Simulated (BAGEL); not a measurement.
# UHF/def2-SVPD (density fitting with qzvpp-jkfit) run of SiN2H5 (SMILES N[SiH]N)

Aim: the vertical ionisation energy of SiN2H5 at UHF/def2-SVPD (density fitting with qzvpp-jkfit), from 2 runs. 

The calculation is run with BAGEL 1.2.2.

2 further runs of the same task are left out: 2 set aside as unsound or not needed.

## (1) The structure to begin with

SiN2H5: 8 atoms, total charge 0, spin state doublet. As SMILES, `N[SiH]N`. The coordinates come from a PBE0-D4/def2-TZVP relaxation. This is one conformer, not always the lowest.

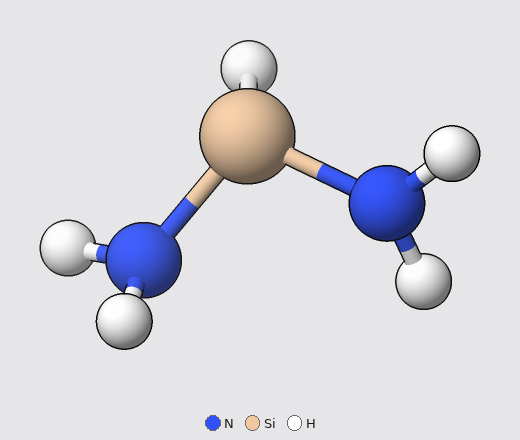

Viewed from a chosen angle; nitrogen blue, silicon light orange, hydrogen white.

## (2) A single-point energy at UHF/def2-SVPD (density fitting with qzvpp-jkfit)

File calc.json:

```json
{ "bagel" : [

{
  "title" : "molecule",
  "basis" : "def2-svpd.json",
  "df_basis" : "qzvpp-jkfit",
  "angstrom" : true,
  "geometry" : [
    { "atom" : "N", "xyz" : [      -1.027000,       0.622100,      -0.768300 ] },
    { "atom" : "Si", "xyz" : [       0.527700,       0.579900,      -0.050700 ] },
    { "atom" : "N", "xyz" : [       0.789500,      -1.052600,       0.425100 ] },
    { "atom" : "H", "xyz" : [      -1.817900,       0.144500,      -0.364600 ] },
    { "atom" : "H", "xyz" : [      -1.296600,       1.349400,      -1.406800 ] },
    { "atom" : "H", "xyz" : [       0.716400,       1.354100,       1.225100 ] },
    { "atom" : "H", "xyz" : [       0.730800,      -1.794000,      -0.255200 ] },
    { "atom" : "H", "xyz" : [       1.468900,      -1.260500,       1.139500 ] }
  ]
},

{
  "title" : "uhf",
  "nopen" : 1
},

{
  "title" : "print",
  "file" : "orbitals.molden",
  "orbitals" : true
}

]}
```

The basis set def2-SVPD is read from a file made from the Basis Set Exchange's data (not shown).

The run is started by

```sh
$ BAGEL_NUM_THREADS=1 BAGEL calc.json > calc.out
```

The program printed:

```text
* using 1 threads per process

  ===============================================================
  ===============================================================

  *** Geometry ***

  { "atom" : "N", "xyz" : [     -1.940749,      1.175599,     -1.451877 ] },
  { "atom" : "Si", "xyz" : [      0.997208,      1.095852,     -0.095809 ] },
  { "atom" : "N", "xyz" : [      1.491939,     -1.989126,      0.803323 ] },
  { "atom" : "H", "xyz" : [     -3.435333,      0.273065,     -0.688994 ] },
  { "atom" : "H", "xyz" : [     -2.450219,      2.549996,     -2.658467 ] },
  { "atom" : "H", "xyz" : [      1.353800,      2.558878,      2.315103 ] },
  { "atom" : "H", "xyz" : [      1.381012,     -3.390169,     -0.482258 ] },
  { "atom" : "H", "xyz" : [      2.775819,     -2.382000,      2.153343 ] },

  Number of auxiliary basis functions:      372

  Since a DF basis is specified, we compute 2- and 3-index integrals:
    o Being stored without compression. Storage requirement is 0.032 GB

  Number of basis functions:      104
  Number of electrons      :       33

    * METHOD: MOLECULE                             0.15

  *** Open-shell HF ***

  === Nuclear Repulsion ===
   111.0287109078

      * DIIS with orbital gradients will be used.

  === UHF iteration (def2-svpd.json) ===
      0       -400.32985701          0.04257829           0.08
      1       -400.50472056          0.02885169           0.08
      2       -400.56191796          0.01653114           0.08
      3       -400.59285803          0.00125341           0.08
      4       -400.59349962          0.00026065           0.08
      5       -400.59355004          0.00011435           0.08
      6       -400.59356409          0.00005345           0.08
      7       -400.59356823          0.00002056           0.08
      8       -400.59356919          0.00000800           0.08
      9       -400.59356943          0.00000336           0.08
     10       -400.59356947          0.00000148           0.08
     11       -400.59356947          0.00000067           0.08
     12       -400.59356948          0.00000023           0.08
     13       -400.59356948          0.00000012           0.08
     14       -400.59356948          0.00000005           0.08
     15       -400.59356948          0.00000002           0.08
     16       -400.59356948          0.00000001           0.08
    * SCF iteration converged.

    * S^2 (UHF) is 0.7545

    * Permanent dipole moment:
           (    0.159596,     0.264700,     0.095987) a.u.

    * METHOD: UHF                                  1.50

    * METHOD: PRINT                                0.03

  ===============================================================
```

Run time: 1.8 s. Hardware: 1 thread of Arm Neoverse V1, shared host; peak memory 0.11 GiB.

## (3) The singlet cation

File input.json:

```json
{ "bagel" : [

{
  "title" : "molecule",
  "basis" : "def2-svpd.json",
  "df_basis" : "qzvpp-jkfit",
  "angstrom" : true,
  "geometry" : [
    { "atom" : "N", "xyz" : [      -1.027000,       0.622100,      -0.768300 ] },
    { "atom" : "Si", "xyz" : [       0.527700,       0.579900,      -0.050700 ] },
    { "atom" : "N", "xyz" : [       0.789500,      -1.052600,       0.425100 ] },
    { "atom" : "H", "xyz" : [      -1.817900,       0.144500,      -0.364600 ] },
    { "atom" : "H", "xyz" : [      -1.296600,       1.349400,      -1.406800 ] },
    { "atom" : "H", "xyz" : [       0.716400,       1.354100,       1.225100 ] },
    { "atom" : "H", "xyz" : [       0.730800,      -1.794000,      -0.255200 ] },
    { "atom" : "H", "xyz" : [       1.468900,      -1.260500,       1.139500 ] }
  ]
},

{ "title" : "hf", "charge" : 1 },

{ "title" : "print", "file" : "orbitals.molden", "orbitals" : true }

]}
```

The basis set def2-SVPD is read from a file made from the Basis Set Exchange's data (not shown).

The run is started by

```sh
$ BAGEL_NUM_THREADS=1 BAGEL input.json > input.out
```

The program printed:

```text
* using 1 threads per process

  ===============================================================
  ===============================================================

  *** Geometry ***

  { "atom" : "N", "xyz" : [     -1.940749,      1.175599,     -1.451877 ] },
  { "atom" : "Si", "xyz" : [      0.997208,      1.095852,     -0.095809 ] },
  { "atom" : "N", "xyz" : [      1.491939,     -1.989126,      0.803323 ] },
  { "atom" : "H", "xyz" : [     -3.435333,      0.273065,     -0.688994 ] },
  { "atom" : "H", "xyz" : [     -2.450219,      2.549996,     -2.658467 ] },
  { "atom" : "H", "xyz" : [      1.353800,      2.558878,      2.315103 ] },
  { "atom" : "H", "xyz" : [      1.381012,     -3.390169,     -0.482258 ] },
  { "atom" : "H", "xyz" : [      2.775819,     -2.382000,      2.153343 ] },

  Number of auxiliary basis functions:      372

  Since a DF basis is specified, we compute 2- and 3-index integrals:
    o Being stored without compression. Storage requirement is 0.032 GB

  Number of basis functions:      104
  Number of electrons      :       33

    * METHOD: MOLECULE                             0.16

  *** RHF ***

  === Nuclear Repulsion ===
   111.0287109078

      * DIIS with orbital gradients will be used.

  === RHF iteration (def2-svpd.json) ===
      0       -400.08005809          0.02103210           0.04
      1       -400.23812098          0.01520144           0.04
      2       -400.32808127          0.00158676           0.04
      3       -400.32983130          0.00054889           0.04
      4       -400.32997159          0.00016018           0.04
      5       -400.32999294          0.00005060           0.04
      6       -400.32999566          0.00001984           0.04
      7       -400.32999628          0.00000668           0.04
      8       -400.32999634          0.00000279           0.04
      9       -400.32999635          0.00000097           0.04
     10       -400.32999635          0.00000036           0.04
     11       -400.32999635          0.00000024           0.04
     12       -400.32999635          0.00000008           0.04
     13       -400.32999635          0.00000003           0.04
     14       -400.32999635          0.00000001           0.04
     15       -400.32999635          0.00000000           0.04
    * SCF iteration converged.

    * Permanent dipole moment:
           (   -0.651972,    -0.421778,     0.239447) a.u.

    * METHOD: HF                                   0.76

    * METHOD: PRINT                                0.03

  ===============================================================
```

It took 1.1 s on 1 thread of Arm Neoverse V1, shared host; peak memory 0.11 GiB.

## (4) Results

Level: UHF/def2-SVPD (density fitting with qzvpp-jkfit).

| quantity | value |
| --- | --- |
| doublet SiN2H5: total energy | -400.59357 Eh |
| doublet SiN2H5: dipole moment | 0.82 D |
| doublet SiN2H5: ⟨S²⟩ | 0.754 |
| singlet cation: total energy | -400.33000 Eh |
| singlet cation: HOMO energy | -16.91 eV |
| singlet cation: LUMO energy | -6.22 eV |
| singlet cation: HOMO–LUMO gap | 10.69 eV |
| vertical ionisation energy (to the singlet cation) | 7.172 eV |

What this shows: Removing an electron at fixed nuclei costs 7.17 eV (692 kJ/mol). Only the singlet of the ionised species was computed; a triplet could lie lower.
